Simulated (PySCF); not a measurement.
**H2O: NMR shifts at several levels of theory**

How much do the NMR shifts of H2O (`O`) depend on the level of theory, and what does each level cost?

Programs: PySCF 2.14.0, with density-fitted response routines of our own. Each step states its level of theory. These are calculated values for one molecule in the gas phase, unless marked as measured. Atoms are numbered from 0 throughout.

### Step 1. The molecule as given

3 atoms, charge 0, multiplicity 1; geometry from: GFN2-xTB.

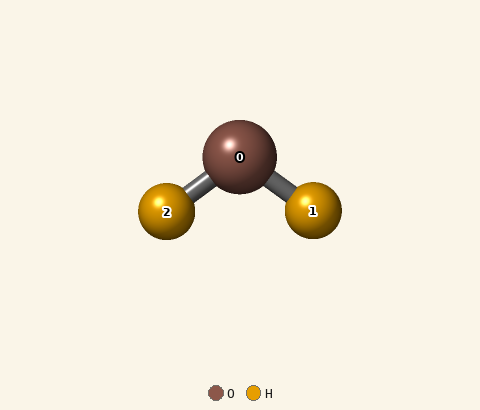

The starting geometry (oxygen brown, hydrogen amber), atoms numbered; sticks join atoms by distance.

### Step 2. Nuclear shieldings: X3LYP/6-31G

What the job is given:

```
{"job": {"kind": "nmr", "xc": "X3LYP", "basis": "6-31G", "pop": false}, "charge": 0, "multiplicity": 1}
O      0.004291     0.378521    -0.002555
H     -0.768585    -0.189524    -0.011120
H      0.775774    -0.191535     0.001121
```

Level: GIAO X3LYP/6-31G NMR shielding, non-relativistic, gas phase.

Started as:

```bash
> OMP_NUM_THREADS=1 python probes_run.py task.json out
```

The driver reads the jobs from task.json and runs them one after another.

The log of the run:

```text
coarse grid: 2328 points
cycle   1  E = -76.2755460557  dE =  4.571e-02  |g| = 6.872e-01  |ddm| = 1.235e+00
cycle   2  E = -76.1935822617  dE =  8.196e-02  |g| = 9.627e-01  |ddm| = 1.158e+00
cycle   3  E = -76.3664627186  dE = -1.729e-01  |g| = 7.514e-03  |ddm| = 7.020e-01
cycle   4  E = -76.3664778677  dE = -1.515e-05  |g| = 8.915e-04  |ddm| = 9.286e-03
cycle   5  E = -76.3664780471  dE = -1.794e-07  |g| = 4.128e-05  |ddm| = 9.579e-04
final grid: 21952 points
cycle   6  E = -76.3555319168  dE = -4.423e-06  |g| = 2.269e-03  |ddm| = 4.191e-03
cycle   7  E = -76.3555310710  dE =  8.457e-07  |g| = 3.191e-03  |ddm| = 3.600e-03
cycle   8  E = -76.3555328936  dE = -1.823e-06  |g| = 3.230e-05  |ddm| = 1.977e-03
cycle   9  E = -76.3555328939  dE = -3.006e-10  |g| = 1.576e-06  |ddm| = 3.617e-05
converged SCF energy = -76.3555328939

GIAO shielding tensors (ppm)
atom      isotropic    diamagn.    paramagn.     s11        s22        s33       span
  0 O      318.372     387.339     -68.967    295.323    316.073    343.719     48.396
  1 H       32.850      29.893       2.957     26.387     28.216     43.948     17.561
  2 H       32.849      29.891       2.959     26.386     28.215     43.946     17.560
```

It took 0.2 s on 1 thread, shared host.

The references, computed at this level on geometries of the same kind, shield at (ppm): ¹H TMS 33.15, ¹⁷O H2O 318.4. Their shielding less the atom's gives the shift. The references are single molecules in the gas phase, so shifts against H2O, NH3, PH3, H3PO4 or CFCl3 are not on the usual liquid scales and can be off by tens of ppm. This molecule is itself the reference for ¹⁷O, where its shift is zero by definition. Atoms listed in one row are averaged.

```csv
atoms,environment,σ (ppm),δ (ppm)
"H1, H2",hydrogen on an oxygen,32.85,0.30
O0,oxygen bonded to 2 H,318.4,0.0
```

### Step 3. Nuclear shieldings: PW91/6-31G

What the job is given:

```
{"job": {"kind": "nmr", "xc": "PW91", "basis": "6-31G", "pop": false}, "charge": 0, "multiplicity": 1}
O      0.004291     0.378521    -0.002555
H     -0.768585    -0.189524    -0.011120
H      0.775774    -0.191535     0.001121
```

With the program's defaults for keys left out, this is: GIAO PW91/6-31G NMR shielding, non-relativistic, gas phase.

The log of the run:

```text
coarse grid: 2328 points
cycle   1  E = -76.2537788279  dE =  9.990e-02  |g| = 7.792e-01  |ddm| = 1.256e+00
cycle   2  E = -75.9969996628  dE =  2.568e-01  |g| = 1.366e+00  |ddm| = 1.740e+00
cycle   3  E = -76.3697231696  dE = -3.727e-01  |g| = 2.772e-02  |ddm| = 1.282e+00
cycle   4  E = -76.3699241128  dE = -2.009e-04  |g| = 3.197e-03  |ddm| = 4.331e-02
cycle   5  E = -76.3699262698  dE = -2.157e-06  |g| = 1.594e-04  |ddm| = 2.761e-03
final grid: 21952 points
cycle   6  E = -76.3558809876  dE = -7.826e-06  |g| = 5.579e-04  |ddm| = 7.236e-03
cycle   7  E = -76.3558810696  dE = -8.193e-08  |g| = 1.130e-04  |ddm| = 7.064e-04
cycle   8  E = -76.3558810722  dE = -2.660e-09  |g| = 6.117e-05  |ddm| = 1.356e-04
cycle   9  E = -76.3558810729  dE = -6.587e-10  |g| = 8.541e-06  |ddm| = 4.599e-05
converged SCF energy = -76.3558810729

GIAO shielding tensors (ppm)
atom      isotropic    diamagn.    paramagn.     s11        s22        s33       span
  0 O      315.885     386.642     -70.757    292.376    315.465    339.814     47.438
  1 H       32.962      29.924       3.037     26.554     28.450     43.882     17.328
  2 H       32.961      29.922       3.038     26.553     28.449     43.880     17.327
```

It took 0.2 s on 1 thread, shared host.

This run: δ O0 0.0, H1 -0.02 ppm (means over like atoms).

### Step 4. Nuclear shieldings: HF/6-31G*

What the job is given:

```
{"job": {"kind": "nmr", "xc": "HF", "basis": "6-31G*", "pop": false}, "charge": 0, "multiplicity": 1}
O      0.004291     0.378521    -0.002555
H     -0.768585    -0.189524    -0.011120
H      0.775774    -0.191535     0.001121
```

Method: GIAO HF/6-31G* NMR shielding, non-relativistic, gas phase.

The log of the run:

```text
final grid: 21952 points
cycle   1  E = -75.9706206661  dE = -1.420e-01  |g| = 4.369e-01  |ddm| = 1.178e+00
cycle   2  E = -75.9998974492  dE = -2.928e-02  |g| = 2.249e-01  |ddm| = 3.757e-01
cycle   3  E = -76.0087430435  dE = -8.846e-03  |g| = 2.455e-02  |ddm| = 1.419e-01
cycle   4  E = -76.0089115570  dE = -1.685e-04  |g| = 5.375e-03  |ddm| = 1.643e-02
cycle   5  E = -76.0089228608  dE = -1.130e-05  |g| = 8.927e-04  |ddm| = 5.581e-03
cycle   6  E = -76.0089232540  dE = -3.932e-07  |g| = 1.196e-04  |ddm| = 1.397e-03
cycle   7  E = -76.0089232609  dE = -6.921e-09  |g| = 9.607e-06  |ddm| = 1.919e-04
cycle   8  E = -76.0089232610  dE = -3.016e-11  |g| = 1.321e-06  |ddm| = 1.044e-05
converged SCF energy = -76.0089232610

GIAO shielding tensors (ppm)
atom      isotropic    diamagn.    paramagn.     s11        s22        s33       span
  0 O      328.873     392.146     -63.273    304.843    323.440    358.336     53.493
  1 H       31.626      28.567       3.059     24.585     25.887     44.405     19.820
  2 H       31.625      28.564       3.060     24.584     25.887     44.403     19.819
```

Wall time 0.1 s (1 thread, shared host).

In short: δ O0 0.0, H1 1.32 ppm (means over like atoms).

### Step 5. Nuclear shieldings: LDA/6-31G*

What the job is given:

```
{"job": {"kind": "nmr", "xc": "LDA", "basis": "6-31G*", "pop": false}, "charge": 0, "multiplicity": 1}
O      0.004291     0.378521    -0.002555
H     -0.768585    -0.189524    -0.011120
H      0.775774    -0.191535     0.001121
```

Method: GIAO LDA/6-31G* NMR shielding, non-relativistic, gas phase.

The log of the run:

```text
coarse grid: 2328 points
cycle   1  E = -75.7352413228  dE =  7.420e-02  |g| = 7.809e-01  |ddm| = 1.230e+00
cycle   2  E = -75.4995941910  dE =  2.356e-01  |g| = 1.347e+00  |ddm| = 1.512e+00
cycle   3  E = -75.8477683769  dE = -3.482e-01  |g| = 3.367e-02  |ddm| = 1.075e+00
cycle   4  E = -75.8480088999  dE = -2.405e-04  |g| = 6.476e-03  |ddm| = 3.338e-02
cycle   5  E = -75.8480167024  dE = -7.802e-06  |g| = 7.879e-04  |ddm| = 3.931e-03
final grid: 21952 points
cycle   6  E = -75.8408918508  dE = -4.349e-06  |g| = 3.862e-03  |ddm| = 5.381e-03
cycle   7  E = -75.8408864770  dE =  5.374e-06  |g| = 6.743e-03  |ddm| = 6.682e-03
cycle   8  E = -75.8408946181  dE = -8.141e-06  |g| = 1.191e-04  |ddm| = 4.219e-03
cycle   9  E = -75.8408946210  dE = -2.886e-09  |g| = 1.176e-05  |ddm| = 8.750e-05
cycle  10  E = -75.8408946210  dE = -3.227e-11  |g| = 6.872e-07  |ddm| = 9.157e-06
converged SCF energy = -75.8408946210

GIAO shielding tensors (ppm)
atom      isotropic    diamagn.    paramagn.     s11        s22        s33       span
  0 O      331.003     388.447     -57.445    306.521    330.739    355.748     49.227
  1 H       31.765      28.555       3.210     24.885     26.286     44.126     19.241
  2 H       31.764      28.554       3.211     24.884     26.285     44.124     19.240
```

Wall time 0.1 s (1 thread, shared host).

Key values: δ O0 0.0, H1 0.12 ppm (means over like atoms).

### Step 6. Nuclear shieldings: PBE/6-31G*

What the job is given:

```
{"job": {"kind": "nmr", "xc": "PBE", "basis": "6-31G*", "pop": false}, "charge": 0, "multiplicity": 1}
O      0.004291     0.378521    -0.002555
H     -0.768585    -0.189524    -0.011120
H      0.775774    -0.191535     0.001121
```

With the program's defaults for keys left out, this is: GIAO PBE/6-31G* NMR shielding, non-relativistic, gas phase.

The log of the run:

```text
coarse grid: 2328 points
cycle   1  E = -76.2245497426  dE =  7.234e-02  |g| = 7.671e-01  |ddm| = 1.240e+00
cycle   2  E = -76.0028353226  dE =  2.217e-01  |g| = 1.305e+00  |ddm| = 1.520e+00
cycle   3  E = -76.3339262251  dE = -3.311e-01  |g| = 3.269e-02  |ddm| = 1.085e+00
cycle   4  E = -76.3341534825  dE = -2.273e-04  |g| = 6.040e-03  |ddm| = 3.277e-02
cycle   5  E = -76.3341602657  dE = -6.783e-06  |g| = 7.074e-04  |ddm| = 3.412e-03
final grid: 21952 points
cycle   6  E = -76.3196159750  dE = -7.830e-06  |g| = 2.590e-03  |ddm| = 7.535e-03
cycle   7  E = -76.3196141412  dE =  1.834e-06  |g| = 4.099e-03  |ddm| = 4.197e-03
cycle   8  E = -76.3196171554  dE = -3.014e-06  |g| = 2.187e-04  |ddm| = 2.745e-03
cycle   9  E = -76.3196171650  dE = -9.610e-09  |g| = 1.357e-05  |ddm| = 1.558e-04
cycle  10  E = -76.3196171650  dE = -4.084e-11  |g| = 4.430e-07  |ddm| = 9.809e-06
converged SCF energy = -76.3196171650

GIAO shielding tensors (ppm)
atom      isotropic    diamagn.    paramagn.     s11        s22        s33       span
  0 O      322.586     388.163     -65.577    296.957    322.352    348.449     51.492
  1 H       32.304      28.965       3.339     25.581     27.206     44.125     18.544
  2 H       32.303      28.963       3.340     25.580     27.206     44.123     18.543
```

Wall time 0.2 s (1 thread, shared host).

Key values: δ O0 0.0, H1 0.01 ppm (means over like atoms).

### Step 7. Shielding tensors: BLYP/6-31G*

What the job is given:

```
{"job": {"kind": "nmr", "xc": "BLYP", "basis": "6-31G*", "pop": false}, "charge": 0, "multiplicity": 1}
O      0.004291     0.378521    -0.002555
H     -0.768585    -0.189524    -0.011120
H      0.775774    -0.191535     0.001121
```

Method: GIAO BLYP/6-31G* NMR shielding, non-relativistic, gas phase.

The log of the run:

```text
coarse grid: 2328 points
cycle   1  E = -76.2799349478  dE =  8.645e-02  |g| = 8.042e-01  |ddm| = 1.248e+00
cycle   2  E = -76.0095558967  dE =  2.704e-01  |g| = 1.411e+00  |ddm| = 1.684e+00
cycle   3  E = -76.3998913666  dE = -3.903e-01  |g| = 3.458e-02  |ddm| = 1.236e+00
cycle   4  E = -76.4001499554  dE = -2.586e-04  |g| = 6.540e-03  |ddm| = 3.750e-02
cycle   5  E = -76.4001579017  dE = -7.946e-06  |g| = 7.246e-04  |ddm| = 3.407e-03
final grid: 21952 points
cycle   6  E = -76.3853656148  dE = -7.189e-06  |g| = 2.501e-03  |ddm| = 5.677e-03
cycle   7  E = -76.3853634720  dE =  2.143e-06  |g| = 4.296e-03  |ddm| = 4.460e-03
cycle   8  E = -76.3853668142  dE = -3.342e-06  |g| = 1.439e-04  |ddm| = 2.824e-03
cycle   9  E = -76.3853668181  dE = -3.868e-09  |g| = 1.315e-05  |ddm| = 9.537e-05
cycle  10  E = -76.3853668181  dE = -4.064e-11  |g| = 8.091e-07  |ddm| = 1.100e-05
converged SCF energy = -76.3853668181

GIAO shielding tensors (ppm)
atom      isotropic    diamagn.    paramagn.     s11        s22        s33       span
  0 O      319.533     387.441     -67.908    294.236    319.288    345.076     50.840
  1 H       32.412      29.052       3.360     25.748     27.496     43.992     18.244
  2 H       32.411      29.051       3.361     25.747     27.496     43.991     18.243
```

Run time: 0.2 s. Hardware: 1 thread, shared host.

This run: δ O0 0.0, H1 0.05 ppm (means over like atoms).

(Part 1 of 2 ends here.)
